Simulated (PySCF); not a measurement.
## Geometry relaxation of BSi2H6O (charge −1)

BSi2H6O, charge −1, SMILES [O-]B([SiH3])[SiH3], computed with PBE0-D3(BJ)/def2-SVP geometry optimisation, gas phase (PySCF 2.14.0).

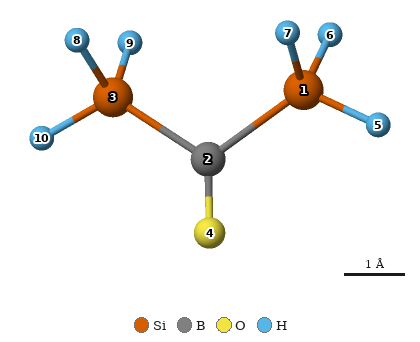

**Figure 1.** The starting structure (ball-and-stick view, seen at a tilt; atoms are numbered from 1 in the order of the input).

**Input**
```
{"job": {"xc": "PBE0", "basis": "def2-SVP", "d3": "d3bj", "grid": 2, "kind": "geom", "shake": 0.01}, "charge": -1, "multiplicity": 1}
Si     1.388108    -0.981253     0.350620
B     -0.532750    -0.369326     0.779488
Si    -1.284392     1.022076    -0.514034
O     -1.155703    -0.816090     1.767842
H      2.038423    -2.037370     1.110516
H      1.578230    -1.449636    -1.044270
H      2.417677     0.107887     0.413822
H     -0.520350     2.330284    -0.541712
H     -1.219633     0.660873    -1.929741
H     -2.668057     1.506972    -0.391056
```

The first line tells a small driver script what to run in PySCF; the rest is the geometry in Å.

Machine: 1 CPU thread, shared host.

Launched with:
```bash
OMP_NUM_THREADS=1 python <driver script> task.json out
```

**The program's output**
```
step   0  E = -682.10172304  max force = 0.023048
step   1  E = -682.10787775  max force = 0.004013
step   2  E = -682.10793106  max force = 0.001434
step   3  E = -682.10793957  max force = 0.000227
optimisation converged
```

**Trajectory as extended XYZ (Å, eV, eV/Å), 4 frames, from step=0 to step=3**
```
10
Properties=species:S:1:pos:R:3:forces:R:3 step=0 energy=-18560.93329
Si    1.3881   -0.9812    0.3506   -0.1042   0.7414  -0.4595
B    -0.5327   -0.3693    0.7795    0.4555   0.0694  -0.3360
Si   -1.2844    1.0221   -0.5140    0.5152   0.5650   0.1988
O    -1.1557   -0.8161    1.7678   -0.8570  -0.5044   1.1852
H     2.0384   -2.0374    1.1105    0.3132  -0.8407   0.7231
H     1.5782   -1.4496   -1.0443    0.0638  -0.2030  -0.6347
H     2.4177    0.1079    0.4138    0.2127   0.3099   0.0243
H    -0.5203    2.3303   -0.5417    0.1194   0.0642   0.0630
H    -1.2196    0.6609   -1.9297    0.0738  -0.3357  -0.9954
H    -2.6681    1.5070   -0.3911   -0.7923   0.1338   0.2312
10
Properties=species:S:1:pos:R:3:forces:R:3 step=1 energy=-18561.10077
Si    1.4286   -0.9726    0.3296   -0.0022   0.0261  -0.0127
B    -0.5394   -0.3909    0.8294    0.0943   0.1058  -0.2064
Si   -1.2740    1.0578   -0.5252   -0.0321  -0.0808   0.0903
O    -1.1875   -0.8461    1.8147   -0.0573  -0.0468   0.0966
H     2.0283   -2.0757    1.1742    0.0362  -0.0245   0.0121
H     1.6244   -1.4681   -1.0959   -0.0206   0.0192   0.0499
H     2.4644    0.1400    0.4103   -0.0457  -0.0375   0.0001
H    -0.4957    2.3600   -0.5331   -0.0006   0.0211  -0.0021
H    -1.2139    0.6518   -1.9861   -0.0011  -0.0002  -0.0109
H    -2.7137    1.4965   -0.3341    0.0289   0.0177  -0.0170
10
Properties=species:S:1:pos:R:3:forces:R:3 step=2 energy=-18561.10222
Si    1.4321   -0.9768    0.3326   -0.0203   0.0082   0.0025
B    -0.5342   -0.3883    0.8183    0.0380   0.0402  -0.0738
Si   -1.2787    1.0586   -0.5251    0.0183  -0.0402   0.0316
O    -1.1826   -0.8437    1.8053   -0.0372  -0.0242   0.0498
H     2.0341   -2.0789    1.1805    0.0043   0.0018  -0.0010
H     1.6285   -1.4736   -1.0888   -0.0036  -0.0016   0.0007
H     2.4644    0.1342    0.4129   -0.0017   0.0014   0.0017
H    -0.5029    2.3636   -0.5338   -0.0027   0.0066  -0.0030
H    -1.2239    0.6572   -1.9881   -0.0035   0.0034  -0.0069
H    -2.7155    1.5002   -0.3300    0.0084   0.0044  -0.0016
10
Properties=species:S:1:pos:R:3:forces:R:3 step=3 energy=-18561.10245
Si    1.4290   -0.9751    0.3324   -0.0048  -0.0083   0.0117
B    -0.5357   -0.3901    0.8180    0.0076   0.0049  -0.0035
Si   -1.2752    1.0550   -0.5238    0.0071  -0.0043   0.0023
O    -1.1851   -0.8455    1.8057   -0.0083  -0.0018   0.0002
H     2.0368   -2.0752    1.1793    0.0013   0.0038  -0.0032
H     1.6234   -1.4717   -1.0888   -0.0005  -0.0034  -0.0072
H     2.4575    0.1388    0.4111    0.0041   0.0076  -0.0002
H    -0.4976    2.3595   -0.5329    0.0001  -0.0027  -0.0013
H    -1.2219    0.6549   -1.9876   -0.0017   0.0015   0.0004
H    -2.7098    1.5021   -0.3296   -0.0048   0.0028   0.0009
```

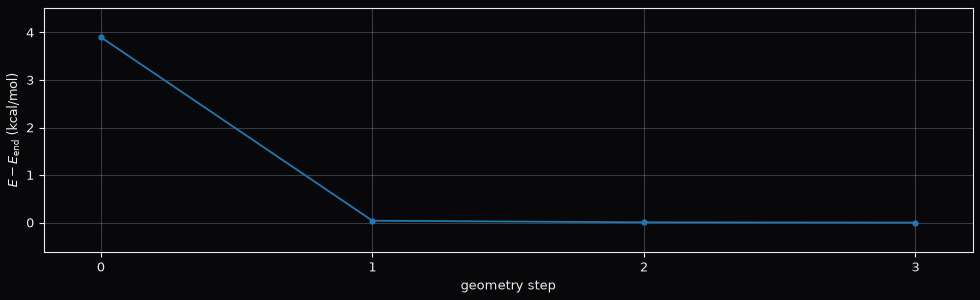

**Figure 2.** Progress of the relaxation, step by step (steps are counted from 0).

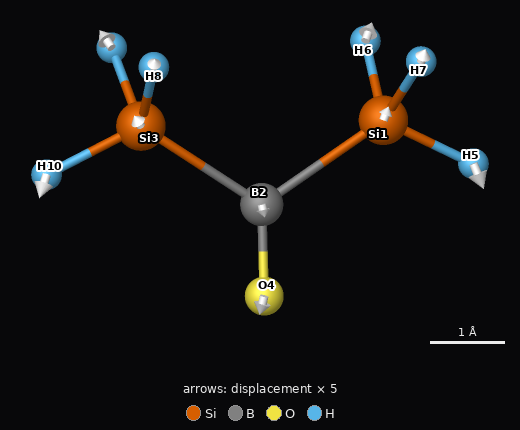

**Figure 3.** The starting structure with the displacements as white arrows, magnified 5 times (ball-and-stick view, seen at a tilt). The two geometries are laid on each other by the best rigid fit. Over 3 geometry steps the energy falls by 3.90 kcal/mol. The largest force component goes from 1.2 to 0.012 eV/Å. The largest move after the best rigid fit is that of H5, 0.075 Å. By element the largest moves are H 0.075 Å, O 0.054 Å, Si 0.041 Å, B 0.037 Å. Distances before and after: B2–Si3 2.043 → 2.106 Å, Si1–H5 1.455 → 1.516 Å, Si3–H9 1.462 → 1.518 Å, Si1–B2 2.061 → 2.107 Å. Among the angles that change: B2–Si1–H5 121.6° → 116.5°, B2–Si3–H10 121.2° → 117.0°, Si1–B2–Si3 114.4° → 111.8°. (Atoms are counted from 1 in the order of the input.)

**Key numbers**

```tsv
quantity	value
outcome	converged
total energy	−682.107940 hartree
point group	Cs
wall time	14 s
peak memory	0.48 GiB
```

Hardware: one thread of Intel Xeon Platinum 8488C. The machine was shared with other jobs.
